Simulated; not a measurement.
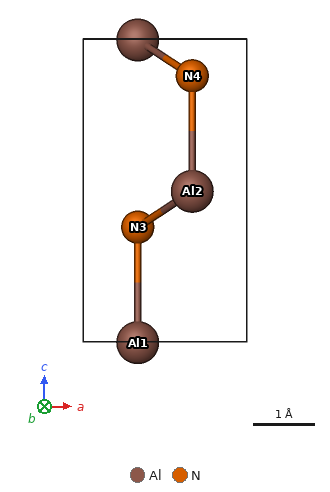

*The structure as given in the input (ball-and-stick view of the cell of the calculation, along the b axis; atoms are numbered from 1 in the order of the input). An atom can appear more than once, as a periodic image.*

Near neighbours in the periodic cell (some may lie outside the picture): Al has 4 N at 1.89 to 1.90 Å; N has 4 Al at 1.89 to 1.90 Å.

**Wannier-function calculation of AlN**

AlN (P6₃mc, 4 atoms in the cell), computed with DFT, PBE, plane waves, PAW, no spin polarisation.

The structure was built on a prototype by a generator. The geometry comes from this level: r2SCAN. It belongs to a series of runs on one base structure; here: one more shell. Figures and captions count atoms from 1; the log counts them from 0 in places.

Input file
```yaml
crystal:
  lattice:
    - [3.1066937622, 0.0, 0.0]
    - [-1.5533468811, 2.6904757198, 0.0]
    - [0.0, 0.0, 4.978591553]
  atoms:
    - { symbol: Al, position: [0.3333333333, 0.6666666667, -0.0032954729] }
    - { symbol: Al, position: [0.6666666667, 0.3333333333, 0.4967045271] }
    - { symbol: "N", position: [0.3333333333, 0.6666666667, 0.3782954729] }
    - { symbol: "N", position: [0.6666666667, 0.3333333333, 0.8782954729] }
kpoints:
  mp_grid: { grid: [9, 9, 4] }
  band_path:
    path:
      - [[0.0, 0.0, 0.0], [0.5, -1.037475831986e-16, 8.165674593416e-19], [0.3333333333333, 0.3333333333333, 4.157325156481e-19], [0.0, 0.0, 0.0], [-2.30278009445e-35, -2.22734638494e-36, 0.5], [0.5, -1.038646243263e-16, 0.5], [0.3333333333333, 0.3333333333333, 0.5], [-2.30278009445e-35, -2.22734638494e-36, 0.5]]
      - [[0.5, -1.038646243263e-16, 0.5], [0.5, -1.037475831986e-16, 8.165674593416e-19]]
      - [[0.3333333333333, 0.3333333333333, 0.5], [0.3333333333333, 0.3333333333333, 4.157325156481e-19]]
    npoints: 10
hamiltonian:
  xc: pbe
scf:
  occupations: { method: fixed }
  n_extra_bands: 6
output:
  forces: false
  stress: false
  eigenvalues: true
  wannier:
    kmesh: [6, 6, 4]
    projections:
      - { species: "N", l: s, shell: 2 }
      - { species: "N", l: p, shell: 2 }
      - { species: Al, l: s, shell: 3 }
    minimise: true
    write_hr: true
    conv_tol: 1.0e-08
    max_iter: 1000
  write_density: true
  write_potential: true
  elf: true
  volumetric_format: npy
```

File wannier.win
```
! dft wannier90 interface
! projections by site (counted from 0) and shell: 2 2S, 3 2S, 2 2P, 3 2P, 0 3S, 1 3S
! states of the run's bands (counted from 1): 1-8, combinations of 9-15
! their least projectability: 0.6633
num_bands = 10
num_wann  = 10
num_iter  = 2000
conv_tol = 1e-8
conv_window = 5
guiding_centres = true
write_hr = true

begin unit_cell_cart
Ang
        3.106693762174682                      0.0                      0.0
       -1.553346881087341       2.6904757198219262                      0.0
                      0.0                      0.0              4.978591553
end unit_cell_cart

begin atoms_frac
Al        0.3333333333333333       0.6666666666666666            -0.0032954729
Al        0.6666666666666666       0.3333333333333333             0.4967045271
N         0.3333333333333333       0.6666666666666666             0.3782954729
N         0.6666666666666666       0.3333333333333333             0.8782954729
end atoms_frac

mp_grid = 6 6 4
```

Command:
```bash
dft run input.yaml --threads 4 --pin off --max-ram 3686MiB --backend cpu --events-out ev --progress --plain --runs-dir out
```

The program's output
```
scf.n_extra_bands = 6 over 8 filled bands (N_el = 16.0): the run solves 14 bands
Engine: dft, aarch64-unknown-linux-gnu
Pseudopotentials: kind: paw
Pseudopotential: Al, paw, valence charge 3, recommended cutoff 420 eV (normal), Al.paw
Pseudopotential: N, paw, valence charge 5, recommended cutoff 420 eV (normal), N.paw
Functional definition: PBE
  parameter kappa = 0.804
  parameter beta = 0.06672455060314922
  exchange = pbe_x(kappa = kappa, mu = beta*pi^2/3)
  correlation = pbe_c(beta = beta)
Crystal: 4 atoms, lattice volume = 41.613 Å³
Basis set: ecut = 420 eV, 809 PW (Γ)
Bands: 14, of which v1, the nominal top of the filled ones, is band 8 counted from 1 (7 counted from 0)
Symmetry: 12 space group operations
Space group: P63mc (ITA 186), of the structure as read, at distance tolerance 3.5e-5 Å
k-points: 36 of 324 (time reversal used)
Non-local potential: Al, projectors of the file, l = 0: 2, l = 1: 2, l = 2: 1
Non-local potential: N, projectors of the file, l = 0: 2, l = 1: 2, l = 2: 1
PAW form: soft (Blöchl's): semilocal exchange-correlation on the pseudo side does not see the compensation charge
PAW one-centre angular grid: Al, 110 points (default); XC on 64 Gauss nodes
PAW one-centre angular grid: N, 110 points (default); XC on 64 Gauss nodes
Initial density: superposition of atomic densities (neutral atoms: chi_scale 0, normalization atom), corrected by the library's trained network
Initial wavefunctions: pseudopotential atomic-orbital guess
Functional: x = pbe(κ = 0.804, μ = 0.2195149727645171), c = pbe(β = 0.06672455060314922)
SCF iter   1: F=—  HF=-1848.493999 eV  |F-HF|=—  |Δ(HF+E_count)|=         —  Δρ=8.43e-4  dr2=1.51e-4  ethr=1.77e-3  ⟨swp⟩=4.8  Hψ=2585  notcnv=0  defer=121
preconditioner: auto → none  [insulator: Δε(μ)=4.228 eV  Ē_g=14.380 eV  n_scr=2 (ndim 8)  ℏωp=23.0 eV  f_vac=0.000  ε∞_Penn≈3.6]
SCF iter   2: F=—  HF=-1848.494275 eV  |F-HF|=—  |Δ(HF+E_count)|=   2.76e-4  Δρ=4.38e-4  dr2=2.50e-5  ethr=9.46e-7  ⟨swp⟩=2.3  Hψ=1142  notcnv=0  defer=144
SCF iter   3: F=—  HF=-1848.494339 eV  |F-HF|=—  |Δ(HF+E_count)|=   6.41e-5  Δρ=1.94e-4  dr2=5.95e-6  ethr=1.56e-7  ⟨swp⟩=2.0  Hψ=655  notcnv=0  defer=79
iter 4 did not close the SCF: its close was put off for the readings that it lacked (scf_convergence_deferred on its scf_iter line)
SCF iter   4: F=-1848.494357 eV  HF=-1848.494357 eV  |F-HF|=5.75e-8  |Δ(HF+E_count)|=   1.82e-5  Δρ=1.40e-5  dr2=3.44e-8  ethr=3.72e-8  ⟨swp⟩=2.0  Hψ=725  notcnv=0  defer=141
iter 5 did not close the SCF: its close was put off for the readings that it lacked (scf_convergence_deferred on its scf_iter line)
SCF iter   5: F=-1848.494357 eV  HF=-1848.494357 eV  |F-HF|=2.67e-9  |Δ(HF+E_count)|=   6.34e-8  Δρ=2.80e-6  dr2=1.29e-9  ethr=2.15e-10  ⟨swp⟩=2.5  Hψ=738  notcnv=0  defer=144
SCF iter   6: F=-1848.494357 eV  HF=-1848.494357 eV  |F-HF|=2.71e-11  |Δ(HF+E_count)|=   2.94e-9  Δρ=3.06e-7  dr2=1.65e-11  ethr=8.06e-12  ⟨swp⟩=5.8  Hψ=2875  notcnv=0
SCF 1 converged in 6 iterations: F = -1848.494357 eV  dr2 = 1.65e-11
  greatest PAW one-centre occupation: 0.788 electrons in one spin orbital (limit 2), on the N atom at site 3 (counted from 0), in its partial waves of l = 0
NSCF: frozen V_eff on 93 k-points
NSCF: frozen V_eff on 24 k-points
the Wannier pass solved 24 of the 144 points of its mesh, and has the states at the others by symmetry: states obtained by the crystal's operations at points that were solved too leave a residual of 1.46e-13 eV (read by the count's bands and the next), within 6.67e-6 eV
NSCF: frozen V_eff on 24 k-points
the Wannier pass solved 24 of the 144 points of its mesh, and has the states at the others by symmetry: states obtained by the crystal's operations at points that were solved too leave a residual of 2.26e-13 eV (read by the count's bands and the next), within 6.67e-6 eV
SCF converged after 6 iterations
Free energy (F): -1848.494357 eV
Harris-Foulkes:  -1848.494357 eV  (|F-HF|=2.71e-11)
Internal energy: -1848.494357 eV  (E = F + TS)
E sigma→0 (E₀):  -1848.494357 eV
Fermi energy:    7.188504 eV
--- Per-component energies (eV) ---
  E_band       = 30.999380
  E_kinetic    = 319.351964
  E_local      = -447.411079  (includes V_loc(G=0)·N_el)
  E_nonlocal   = 110.926753
  E_hartree    = 155.434389
  E_xc         = -203.842423
  E_vxc        = -216.145664  (∫ρ·V_xc dr)
  E_paw        = -1190.383742  (= ΣΔE_a)
  E_vpaw       = -46.591608  (= ΣTr[D̂ρ^β])
  E_aug_tail   = 0.000194  (compensation charges beyond the density's cutoff)
  E_ewald      = -592.570414
  E_smearing   = -0.000000  (= −TS)
  E_closure    = 0.000000  (closes the sum)
  Σ components = -1848.494357   (vs F -1848.494357, Δ=0.00e0)
--- Band table (eV; the first three rows and the last of 36) ---
  k-point 0: bands = ["-8.0055", "-5.8561", "1.1891", "6.3317", "6.3317", "6.9779", "6.9779", "7.1885", "11.4209", "13.8961", "17.8266", "18.3857", "18.3857", "20.3386"]
  k-point 1: bands = ["-7.7683", "-6.2895", "1.9880", "5.9820", "6.4216", "6.4216", "6.8784", "6.8784", "12.3831", "14.0128", "17.4934", "18.3539", "18.3539", "18.9432"]
  k-point 2: bands = ["-7.1168", "-7.1168", "3.8547", "3.8547", "6.6452", "6.6452", "6.6452", "6.6452", "13.6901", "13.6901", "17.5517", "17.5517", "18.7034", "18.7034"]
  k-point 35: bands = ["-5.4534", "-5.4534", "2.3560", "2.3560", "3.3251", "3.3251", "6.3962", "6.3962", "14.6178", "14.6178", "15.0396", "15.0396", "19.1767", "19.1767"]
Wannier search: line search 1 of at most 1000: gauge-dependent spread (as the search counts it) 3.6832052 Å², largest recent change 1.1e0 Å² and fall left 1.3e-2 Å² against conv_tol 1.0e-8 Å², 0 stops escaped
```

File rho_z.tsv
```
# z_ang	rho[e/angstrom^3]
# format = dft-planar-average/11
# lattice	3.106693762	0.000000000	0.000000000
# lattice	-1.553346881	2.690475720	0.000000000
# lattice	0.000000000	0.000000000	4.978591553
# sites	4
# site	13	0.000000000	1.793650480	-0.016406814
# site	13	1.553346881	0.896825240	2.472888963
# site	7	0.000000000	1.793650480	1.883378646
# site	7	1.553346881	0.896825240	4.372674422
0.000000	3.556849e-1
0.138294	2.630676e-1
0.276588	1.987176e-1
0.414883	1.601715e-1
0.553177	1.436241e-1
0.691471	1.444153e-1
0.829765	1.588873e-1
0.968059	1.870030e-1
1.106354	2.331525e-1
1.244648	3.038582e-1
1.382942	4.043130e-1
1.521236	5.253332e-1
1.659531	6.357278e-1
1.797825	7.072552e-1
1.936119	7.295573e-1
2.074413	6.943216e-1
2.212707	6.007528e-1
2.351002	4.749916e-1
2.489296	3.556849e-1
2.627590	2.630676e-1
2.765884	1.987176e-1
2.904178	1.601715e-1
3.042473	1.436241e-1
3.180767	1.444153e-1
3.319061	1.588873e-1
3.457355	1.870030e-1
3.595649	2.331525e-1
3.733944	3.038582e-1
3.872238	4.043130e-1
4.010532	5.253332e-1
4.148826	6.357278e-1
4.287121	7.072552e-1
4.425415	7.295573e-1
4.563709	6.943216e-1
4.702003	6.007528e-1
4.840297	4.749916e-1
```

File v_z.tsv
```
# z_ang	v_es[eV]	v_tot[eV]
# format = dft-planar-average/11
# xc	pbe
# density_cutoff_ev	1680
# datasets	Al=:simpson_from_first_knot:soft	N=:simpson_from_first_knot:soft
# lattice	3.106693762	0.000000000	0.000000000
# lattice	-1.553346881	2.690475720	0.000000000
# lattice	0.000000000	0.000000000	4.978591553
# sites	4
# site	13	0.000000000	1.793650480	-0.016406814
# site	13	1.553346881	0.896825240	2.472888963
# site	7	0.000000000	1.793650480	1.883378646
# site	7	1.553346881	0.896825240	4.372674422
0.000000	2.074352e0	-1.013005e1
0.138294	3.036354e0	-8.299054e0
0.276588	3.434004e0	-6.901066e0
0.414883	3.907096e0	-5.380593e0
0.553177	4.805117e0	-3.701230e0
0.691471	6.178417e0	-2.099328e0
0.829765	7.702776e0	-6.675371e-1
0.968059	8.847166e0	2.143505e-1
1.106354	9.295830e0	2.224921e-1
1.244648	8.646479e0	-1.067714e0
1.382942	6.731308e0	-3.760040e0
1.521236	3.920330e0	-7.287110e0
1.659531	8.006567e-1	-1.099906e1
1.797825	-1.778560e0	-1.406332e1
1.936119	-3.064076e0	-1.580257e1
2.074413	-2.826594e0	-1.591660e1
2.212707	-1.428781e0	-1.457026e1
2.351002	4.277952e-1	-1.240266e1
2.489296	2.074352e0	-1.013005e1
2.627590	3.036354e0	-8.299054e0
2.765884	3.434004e0	-6.901066e0
2.904178	3.907096e0	-5.380593e0
3.042473	4.805117e0	-3.701230e0
3.180767	6.178417e0	-2.099328e0
3.319061	7.702776e0	-6.675371e-1
3.457355	8.847166e0	2.143505e-1
3.595649	9.295830e0	2.224921e-1
3.733944	8.646479e0	-1.067714e0
3.872238	6.731308e0	-3.760040e0
4.010532	3.920330e0	-7.287110e0
4.148826	8.006567e-1	-1.099906e1
4.287121	-1.778560e0	-1.406332e1
4.425415	-3.064076e0	-1.580257e1
4.563709	-2.826594e0	-1.591660e1
4.702003	-1.428781e0	-1.457026e1
4.840297	4.277952e-1	-1.240266e1
```

File wannier.spreads.toml
```
omega_i_ang2 = 16.790434936770758
omega_d_ang2 = 0.13019133923862242
omega_od_ang2 = 2.3211318444077054
omega_total_ang2 = 19.241758120417085
least_projectability = 0.6633032193385663
b_vectors_match_mmn = true
n_iter = 42
converged = true
rejected_fitted_steps = 0

[[wannier]]
r = [1.5533478656811952, 0.8968261568456112, 3.9553083348342386]
spread = 0.9789340794765025

[[wannier]]
r = [-0.0000023267967176463117, 1.7936498812599784, 1.4660127462478398]
spread = 0.9789346598639241

[[wannier]]
r = [-0.324322649752463, 1.606393914359957, 2.018700606407267]
spread = 1.000681080169569

[[wannier]]
r = [1.5533452744330343, 0.5223243340494911, 4.507993458763637]
spread = 1.0006812525873308

[[wannier]]
r = [0.32433154722530916, 1.6064069083148023, 2.0186966266967437]
spread = 1.0006814043134726

[[wannier]]
r = [1.2290203328531542, 1.0840765498010119, 4.507993863165216]
spread = 1.0006814627715244

[[wannier]]
r = [-0.000006481278823574037, 2.1681512475084403, 2.0186976628470745]
spread = 1.0006816680101593

[[wannier]]
r = [1.8776740761129873, 1.0840739451254462, 4.507995156366056]
spread = 1.0006819202186747

[[wannier]]
r = [1.5533468925995748, 0.8968252111386624, 2.344717540112152]
spread = 5.639900278336791

[[wannier]]
r = [-0.00000005045535909820861, 1.7936504480900872, -0.14457829680130918]
spread = 5.639900314669349

[[curvature_check]]
after_line_search = 20
omega_tilde_before_ang2 = 2.5998202345559887
krylov_steps = 43
lowest_ritz_value_ang2 = -0.4892678593128524
residual_ang2 = 2.557120619581233e-19
settled = true
first_negative_step = 3
curvature_along_ang2 = -0.4892601311269071
angle_rad = 0.5052179246551426
omega_tilde_after_ang2 = 2.4940675951820057
outcome = "escaped"

[[curvature_check]]
after_line_search = 42
omega_tilde_before_ang2 = 2.451323183646328
krylov_steps = 36
lowest_ritz_value_ang2 = 0.03866104796469826
residual_ang2 = 3.259237285541822e-10
settled = true
outcome = "no-negative-curvature"
```

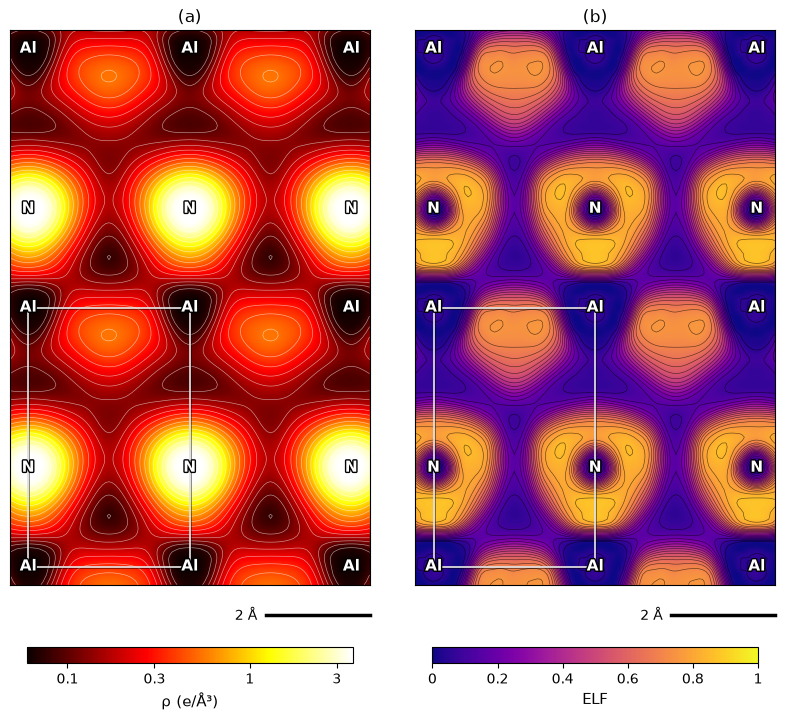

*(a) valence electron density; (b) ELF on the (100) plane of the conventional cell.*

The section cuts through Al and N sites. Al–N (1.90 Å): ρ is about 0.67 e/Å³ halfway; the ELF peaks at about 0.90 between the atoms, which marks a shared but strongly polarised pair. Away from the nuclei the density in this plane falls to 0.08 e/Å³ at its lowest. In a PAW calculation such maps are meaningful between the atoms, not at the nuclei.

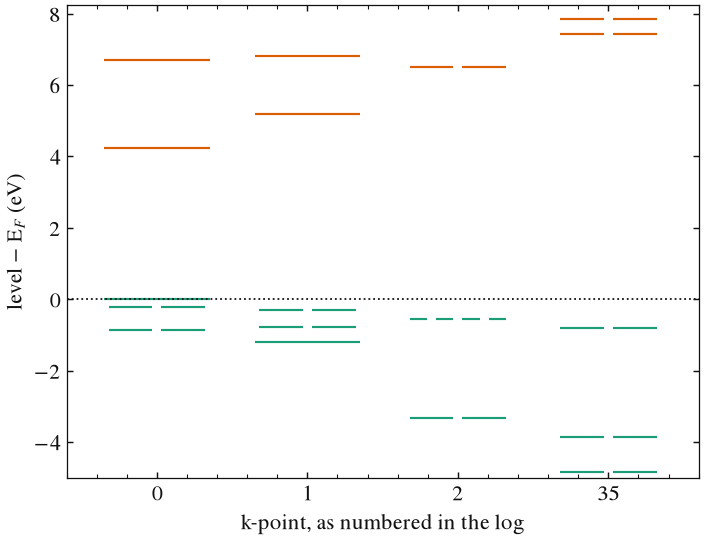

*Kohn–Sham levels near the Fermi level (dotted) at the few k-points that the log prints; levels within 0.02 eV of each other stand side by side.*

Among these points the highest filled and lowest empty levels are 4.23 eV apart, which is the gap on the mesh.

Results in brief

```json
{"quantity": "outcome", "value": "converged"}
{"quantity": "space group (tolerance 0.01 Å)", "value": "P6₃mc (186)"}
{"quantity": "electrons treated", "value": "16"}
{"quantity": "free energy", "value": "−1848.4944 eV"}
{"quantity": "total spread of the Wannier functions", "value": "19.242 Å²"}
{"quantity": "Fermi energy", "value": "7.189 eV"}
{"quantity": "gap on the k-point mesh", "value": "4.23 eV"}
{"quantity": "hardware", "value": "4 threads of Arm Neoverse V1, 112 GiB of memory available, shared host"}
{"quantity": "wall time", "value": "2.8 s (CPU time 9.6 s)"}
{"quantity": "peak memory", "value": "0.3 GiB"}
```

Notes

Settings chosen away from the usual ones: one more shell.
